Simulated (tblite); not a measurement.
**Saddle-point search, with input and output: C4H8N2Si**

System: C4H8N2Si.
Method: GFN2-xTB saddle search (eigenvector following) and harmonic vibrations, gas phase (tblite 0.8.0).

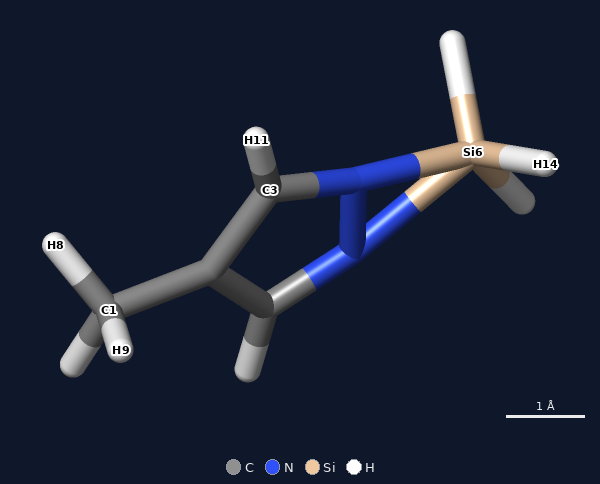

The input geometry (stick view, seen at a tilt; atoms are numbered from 1 in the order of the input). Bond lengths as drawn: C–C 1.39 to 1.49 Å, C–H 1.07 to 1.09 Å, C–N 1.32 to 1.33 Å, H–Si 1.46 to 1.47 Å, N–N 1.34 Å and N–Si 1.79 to 2.02 Å.

## Input file
```
{"job": {"xc": "GFN2-xTB", "basis": "xTB", "kind": "saddle"}, "charge": 0, "multiplicity": 1}
C     -2.613908    -0.086981    -0.174979
C     -1.126186    -0.019853    -0.136053
C     -0.307594    -0.206041     0.971025
N      0.953201    -0.068372     0.577554
N      1.001606     0.199191    -0.735195
Si     2.720643     0.059746     0.309578
C     -0.241189     0.232570    -1.188636
H     -3.039365     0.518289     0.624148
H     -2.951129    -1.114323    -0.035388
H     -2.989188     0.273840    -1.129064
H     -0.558506    -0.421302     1.990917
H      3.489792     0.318721    -0.913495
H      3.004558     1.139479     1.251889
H      3.110742    -1.257481     0.808442
H     -0.453477     0.432519    -2.220743
```

The first line tells a small driver script what to run in tblite; the rest is the geometry in Å.

Run on 1 CPU thread, shared host.

Run as:
```bash
OMP_NUM_THREADS=1 python <driver script> task.json out
```

## Output
```
step      E/eV     max force
  0    -550.08150   0.0579
  1    -550.08369   0.1249
  2    -550.08411   0.0310
  3    -550.08555   0.0213
  4    -550.09092   0.0545
  5    -550.08709   0.0226
  6    -550.08873   0.0264
  7    -550.09076   0.0316
  8    -550.09326   0.0371
  9    -550.09613   0.0415
 10    -550.09973   0.0475
 11    -550.10296   0.0493
 12    -550.10610   0.0524
 13    -550.10949   0.0546
 14    -550.11319   0.0578
 15    -550.11721   0.0593
 16    -550.12164   0.0611
 17    -550.12636   0.0624
 18    -550.13158   0.0636
 19    -550.13709   0.0641
 20    -550.14275   0.0633
 21    -550.15025   0.0603
 22    -550.16180   0.0680
 23    -550.17148   0.0762
 24    -550.18139   0.0725
 25    -550.19250   0.1315
 26    -550.18519   0.0364
 27    -550.19021   0.0494
 28    -550.19834   0.0562
 29    -550.20509   0.0419
 30    -550.21064   0.0923
 31    -550.20765   0.0218
 32    -550.21054   0.0331
 33    -550.21316   0.0404
 34    -550.21555   0.0437
 35    -550.21782   0.0249
 36    -550.22018   0.0320
 37    -550.22254   0.0209
 38    -550.22327   0.1105
 39    -550.22328   0.0359
 40    -550.22359   0.0049
 41    -550.22370   0.0270
 42    -550.22364   0.0064
 43    -550.22370   0.0081
 44    -550.22375   0.0090
 45    -550.22381   0.0090
 46    -550.22387   0.0051
 47    -550.22394   0.0148
 48    -550.22402   0.0177
 49    -550.22411   0.0177
 50    -550.22419   0.0177
 51    -550.22429   0.0101
 52    -550.22437   0.0280
 53    -550.22434   0.0040
lowest wavenumbers (cm-1): -128.9 29.0 89.1 225.8 273.0 328.7
```

## Trajectory as extended XYZ (Å, eV, eV/Å), 12 frames, from step=0 to step=53
```
15
Properties=species:S:1:pos:R:3:forces:R:3 step=0 energy=-550.08150
C    -2.6139   -0.0870   -0.1750    0.0100   0.0000  -0.0010
C    -1.1262   -0.0199   -0.1361   -0.0390   0.0000  -0.0070
C    -0.3076   -0.2060    0.9710    0.0190  -0.0080   0.0360
N     0.9532   -0.0684    0.5776    0.0080   0.0030  -0.0110
N     1.0016    0.1992   -0.7352   -0.0190   0.0060  -0.0220
Si    2.7206    0.0597    0.3096    0.0110  -0.0080   0.0500
C    -0.2412    0.2326   -1.1886    0.0140   0.0040   0.0010
H    -3.0394    0.5183    0.6241   -0.0170  -0.0010  -0.0090
H    -2.9511   -1.1143   -0.0354   -0.0100   0.0010  -0.0070
H    -2.9892    0.2738   -1.1291    0.0130   0.0040  -0.0100
H    -0.5585   -0.4213    1.9909   -0.0040   0.0010  -0.0120
H     3.4898    0.3187   -0.9135   -0.0560  -0.0100   0.0110
H     3.0046    1.1395    1.2519    0.0400   0.0350  -0.0060
H     3.1107   -1.2575    0.8084    0.0460  -0.0250  -0.0150
H    -0.4535    0.4325   -2.2207   -0.0140  -0.0020   0.0030
15
Properties=species:S:1:pos:R:3:forces:R:3 step=4 energy=-550.09092
C    -2.6121   -0.1133   -0.1892    0.0100  -0.0040   0.0010
C    -1.1269   -0.0180   -0.1224    0.0160   0.0020  -0.0080
C    -0.3094   -0.2080    0.9860    0.0230  -0.0010  -0.0170
N     0.9495   -0.0082    0.6082    0.0010   0.0010   0.0080
N     0.9966    0.2969   -0.6973   -0.0250   0.0090   0.0140
Si    2.7194    0.0404    0.3053    0.0070  -0.0010  -0.0030
C    -0.2422    0.2892   -1.1613    0.0060   0.0100   0.0150
H    -3.0685    0.4800    0.6018   -0.0020   0.0000   0.0030
H    -2.9368   -1.1464   -0.0650    0.0020  -0.0060   0.0000
H    -2.9695    0.2485   -1.1498   -0.0010   0.0000  -0.0090
H    -0.5625   -0.4536    1.9984    0.0060  -0.0130  -0.0110
H     3.4619    0.1846   -0.9542   -0.0300  -0.0350   0.0290
H     3.0607    1.1705    1.1661   -0.0050  -0.0080  -0.0380
H     3.0959   -1.2611    0.8647   -0.0050   0.0280   0.0120
H    -0.4563    0.4986   -2.1912   -0.0020   0.0180   0.0050
15
Properties=species:S:1:pos:R:3:forces:R:3 step=9 energy=-550.09613
C    -2.6129   -0.0957   -0.1868   -0.0180  -0.0060  -0.0040
C    -1.1263   -0.0250   -0.1231   -0.0010  -0.0010   0.0000
C    -0.3096   -0.2333    0.9826    0.0000  -0.0070  -0.0020
N     0.9510   -0.0543    0.6030    0.0020   0.0080   0.0000
N     0.9995    0.2594   -0.7000   -0.0020   0.0210   0.0060
Si    2.7189    0.0453    0.3048    0.0110  -0.0050   0.0060
C    -0.2396    0.2747   -1.1620    0.0010   0.0160   0.0040
H    -3.0555    0.4320    0.6575    0.0060  -0.0190  -0.0240
H    -2.9507   -1.1327   -0.1519    0.0080   0.0240  -0.0020
H    -2.9721    0.3533   -1.1108    0.0080  -0.0170   0.0250
H    -0.5645   -0.4783    1.9944    0.0010  -0.0180  -0.0040
H     3.4594    0.1373   -0.9586   -0.0100  -0.0400   0.0050
H     3.0129    1.2324    1.1020   -0.0020  -0.0010  -0.0360
H     3.1422   -1.2072    0.9393   -0.0050   0.0240   0.0190
H    -0.4525    0.4919   -2.1905    0.0000   0.0230   0.0060
15
Properties=species:S:1:pos:R:3:forces:R:3 step=14 energy=-550.11319
C    -2.6121   -0.0809   -0.1871   -0.0020  -0.0080  -0.0040
C    -1.1244   -0.0356   -0.1232    0.0020   0.0000   0.0020
C    -0.3113   -0.2832    0.9778   -0.0020  -0.0070  -0.0030
N     0.9511   -0.1040    0.6066    0.0030   0.0150   0.0000
N     1.0038    0.2503   -0.6853   -0.0040   0.0290   0.0130
Si    2.7158    0.0464    0.2970    0.0100  -0.0070   0.0080
C    -0.2336    0.2876   -1.1513    0.0020   0.0220   0.0090
H    -3.0436    0.3991    0.6898   -0.0010  -0.0110  -0.0070
H    -2.9669   -1.1116   -0.2169    0.0070  -0.0020  -0.0020
H    -2.9665    0.4312   -1.0787    0.0040  -0.0110   0.0030
H    -0.5712   -0.5532    1.9820    0.0000  -0.0230  -0.0070
H     3.4543    0.0289   -0.9704   -0.0140  -0.0560   0.0020
H     2.9538    1.3116    0.9821    0.0030  -0.0040  -0.0470
H     3.1933   -1.1196    1.0520   -0.0100   0.0310   0.0220
H    -0.4425    0.5329   -2.1744    0.0020   0.0310   0.0120
15
Properties=species:S:1:pos:R:3:forces:R:3 step=19 energy=-550.13709
C    -2.6086   -0.0789   -0.1930   -0.0080  -0.0110  -0.0040
C    -1.1211   -0.0421   -0.1196    0.0030   0.0010   0.0010
C    -0.3181   -0.3144    0.9839    0.0010  -0.0040   0.0000
N     0.9464   -0.1176    0.6345   -0.0010   0.0210   0.0120
N     1.0098    0.2681   -0.6477   -0.0090   0.0330   0.0160
Si    2.7089    0.0452    0.2771    0.0140  -0.0050  -0.0030
C    -0.2216    0.3086   -1.1304    0.0020   0.0230   0.0120
H    -3.0406    0.3299    0.7193   -0.0010  -0.0170  -0.0190
H    -2.9673   -1.1025   -0.3079    0.0120   0.0040  -0.0040
H    -2.9587    0.5056   -1.0411    0.0040  -0.0190   0.0060
H    -0.5893   -0.6109    1.9777   -0.0020  -0.0210  -0.0060
H     3.4366   -0.1070   -0.9883   -0.0260  -0.0580   0.0080
H     2.9266    1.3695    0.8424    0.0130  -0.0050  -0.0470
H     3.2168   -1.0302    1.1428   -0.0090   0.0250   0.0150
H    -0.4198    0.5767   -2.1498    0.0050   0.0330   0.0140
15
Properties=species:S:1:pos:R:3:forces:R:3 step=24 energy=-550.18139
C    -2.5942   -0.1244   -0.2293    0.0210  -0.0140   0.0040
C    -1.1123   -0.0359   -0.0964    0.0090   0.0070  -0.0010
C    -0.3399   -0.3085    1.0329    0.0360   0.0260  -0.0030
N     0.9237   -0.0142    0.7631   -0.0270   0.0070   0.0240
N     1.0144    0.4109   -0.5070   -0.0560   0.0340  -0.0310
Si    2.6891    0.0314    0.2123    0.0040   0.0240   0.0030
C    -0.1924    0.3910   -1.0542    0.0240   0.0110   0.0250
H    -3.0754    0.2769    0.6615    0.0000  -0.0210  -0.0150
H    -2.9159   -1.1590   -0.3506    0.0180  -0.0080   0.0010
H    -2.9282    0.4439   -1.0941    0.0030  -0.0150  -0.0070
H    -0.6425   -0.6694    1.9961    0.0040   0.0080   0.0020
H     3.3314   -0.3117   -1.0659   -0.0390  -0.0140   0.0000
H     3.0173    1.3750    0.6603    0.0190  -0.0320  -0.0110
H     3.1819   -0.9966    1.1418   -0.0190  -0.0280   0.0060
H    -0.3569    0.6905   -2.0705    0.0030   0.0120   0.0030
15
Properties=species:S:1:pos:R:3:forces:R:3 step=28 energy=-550.19834
C    -2.5811   -0.1581   -0.2409    0.0510  -0.0100   0.0060
C    -1.1048   -0.0216   -0.0895    0.0060   0.0060   0.0040
C    -0.3367   -0.2706    1.0484    0.0120   0.0190  -0.0030
N     0.9191    0.0682    0.7975   -0.0030   0.0110   0.0090
N     1.0108    0.4969   -0.4741   -0.0030   0.0180  -0.0060
Si    2.6745    0.0169    0.2023   -0.0220   0.0130   0.0060
C    -0.1874    0.4322   -1.0362    0.0140   0.0150   0.0160
H    -3.0883    0.2636    0.6239   -0.0190   0.0040   0.0340
H    -2.8712   -1.2042   -0.3242    0.0110  -0.0550  -0.0030
H    -2.9170    0.3646   -1.1314   -0.0070   0.0100  -0.0500
H    -0.6397   -0.6431    2.0072    0.0020   0.0090   0.0040
H     3.2720   -0.3396   -1.0945   -0.0270  -0.0110   0.0020
H     3.0809    1.3324    0.6669    0.0100  -0.0370  -0.0120
H     3.1179   -1.0627    1.0999   -0.0270  -0.0020  -0.0120
H    -0.3490    0.7251   -2.0551    0.0030   0.0110   0.0050
15
Properties=species:S:1:pos:R:3:forces:R:3 step=33 energy=-550.21316
C    -2.5626   -0.1926   -0.2527   -0.0150  -0.0080  -0.0090
C    -1.0950   -0.0027   -0.0815    0.0000   0.0050  -0.0030
C    -0.3303   -0.2437    1.0601    0.0040   0.0100   0.0010
N     0.9167    0.1382    0.8291    0.0010   0.0130   0.0060
N     1.0079    0.5874   -0.4385   -0.0010   0.0130   0.0070
Si    2.6520    0.0012    0.1916   -0.0060   0.0000   0.0010
C    -0.1826    0.4908   -1.0123    0.0000   0.0090   0.0060
H    -3.1034    0.2971    0.5573    0.0080  -0.0240  -0.0270
H    -2.8215   -1.2521   -0.2386    0.0150   0.0230  -0.0010
H    -2.8894    0.2331   -1.1995    0.0130  -0.0260   0.0280
H    -0.6312   -0.6392    2.0105    0.0020   0.0070   0.0010
H     3.1985   -0.3656   -1.1247   -0.0160  -0.0080  -0.0020
H     3.1380    1.2807    0.6735    0.0090  -0.0150  -0.0040
H     3.0463   -1.1243    1.0549   -0.0160  -0.0060  -0.0070
H    -0.3433    0.7918   -2.0291    0.0010   0.0080   0.0030
15
Properties=species:S:1:pos:R:3:forces:R:3 step=38 energy=-550.22327
C    -2.5279   -0.2462   -0.2693   -0.0470  -0.0100  -0.0270
C    -1.0789    0.0346   -0.0669   -0.0090   0.0030  -0.0160
C    -0.3203   -0.1790    1.0834    0.0030   0.0040  -0.0020
N     0.9153    0.2519    0.8734    0.0070  -0.0050  -0.0020
N     1.0057    0.7107   -0.3957    0.0030  -0.0070   0.0060
Si    2.6109   -0.0261    0.1780   -0.0040   0.0090   0.0070
C    -0.1745    0.5680   -0.9826   -0.0050   0.0000   0.0050
H    -3.1225    0.2411    0.5054    0.0310  -0.0420  -0.0590
H    -2.7188   -1.3207   -0.2175    0.0030   0.0890  -0.0010
H    -2.8521    0.1191   -1.2442    0.0340  -0.0380   0.0980
H    -0.6180   -0.5890    2.0288    0.0030   0.0020  -0.0040
H     3.0713   -0.4317   -1.1606   -0.0060   0.0040   0.0070
H     3.2202    1.1997    0.6563   -0.0080  -0.0180  -0.0070
H     2.9234   -1.1998    1.0117   -0.0050   0.0100  -0.0060
H    -0.3339    0.8674   -2.0001   -0.0010   0.0000   0.0010
15
Properties=species:S:1:pos:R:3:forces:R:3 step=43 energy=-550.22370
C    -2.5250   -0.2493   -0.2700   -0.0050  -0.0010   0.0000
C    -1.0779    0.0374   -0.0659    0.0000   0.0000   0.0000
C    -0.3198   -0.1717    1.0855    0.0000   0.0000   0.0000
N     0.9154    0.2598    0.8754    0.0000   0.0000   0.0000
N     1.0060    0.7153   -0.3950    0.0000   0.0000   0.0000
Si    2.6074   -0.0278    0.1776    0.0000   0.0000   0.0000
C    -0.1737    0.5696   -0.9822    0.0000   0.0000   0.0000
H    -3.1220    0.2205    0.5106    0.0030  -0.0030  -0.0060
H    -2.7097   -1.3232   -0.2343    0.0000   0.0080   0.0010
H    -2.8511    0.1274   -1.2365    0.0020  -0.0040   0.0060
H    -0.6177   -0.5793    2.0318    0.0000   0.0000   0.0000
H     3.0624   -0.4387   -1.1608    0.0000   0.0000   0.0000
H     3.2243    1.1947    0.6515    0.0000   0.0000   0.0000
H     2.9141   -1.2010    1.0130    0.0000   0.0000   0.0000
H    -0.3328    0.8662   -2.0006    0.0000   0.0000   0.0000
15
Properties=species:S:1:pos:R:3:forces:R:3 step=48 energy=-550.22402
C    -2.5252   -0.2489   -0.2707   -0.0110  -0.0020  -0.0010
C    -1.0776    0.0341   -0.0652   -0.0010   0.0000   0.0000
C    -0.3181   -0.1898    1.0825    0.0000   0.0000   0.0000
N     0.9158    0.2481    0.8778    0.0000   0.0000  -0.0010
N     1.0043    0.7223   -0.3859    0.0000   0.0000   0.0010
Si    2.6079   -0.0256    0.1745    0.0000   0.0000   0.0000
C    -0.1755    0.5822   -0.9742    0.0000   0.0000   0.0000
H    -3.1285    0.2979    0.4538    0.0080  -0.0090  -0.0130
H    -2.7281   -1.3124   -0.1427    0.0010   0.0170  -0.0010
H    -2.8281    0.0470   -1.2724    0.0030  -0.0060   0.0150
H    -0.6138   -0.6126    2.0227    0.0000   0.0000  -0.0010
H     3.0625   -0.4162   -1.1701    0.0000   0.0000   0.0000
H     3.2223    1.1915    0.6654    0.0000   0.0000   0.0000
H     2.9182   -1.2099    0.9928    0.0000   0.0000   0.0000
H    -0.3361    0.8924   -1.9883    0.0000   0.0000   0.0010
15
Properties=species:S:1:pos:R:3:forces:R:3 step=53 energy=-550.22434
C    -2.5253   -0.2487   -0.2712   -0.0020   0.0000   0.0000
C    -1.0773    0.0311   -0.0645    0.0000   0.0000   0.0000
C    -0.3166   -0.2050    1.0799    0.0000   0.0000   0.0000
N     0.9162    0.2381    0.8800    0.0000   0.0000   0.0000
N     1.0028    0.7281   -0.3778    0.0000   0.0000   0.0000
Si    2.6082   -0.0236    0.1718    0.0000   0.0000   0.0000
C    -0.1771    0.5926   -0.9671    0.0000   0.0000   0.0000
H    -3.1317    0.3599    0.3993    0.0020  -0.0010  -0.0030
H    -2.7450   -1.2957   -0.0655    0.0000   0.0040   0.0000
H    -2.8095   -0.0249   -1.2965    0.0010  -0.0020   0.0030
H    -0.6107   -0.6408    2.0148    0.0000   0.0000   0.0000
H     3.0626   -0.3963   -1.1779    0.0000   0.0000   0.0000
H     3.2207    1.1884    0.6775    0.0000   0.0000   0.0000
H     2.9213   -1.2176    0.9748    0.0000   0.0000   0.0000
H    -0.3388    0.9143   -1.9775    0.0000   0.0000   0.0000
```

## Key numbers

| quantity | value |
| --- | --- |
| outcome | converged |
| total energy | −550.2243 eV |
| point group | C1 |
| wall time | 5.8 s |
| peak memory | 0.2 GiB |

Hardware: one thread of AMD EPYC 9R45. The machine was shared with other jobs.
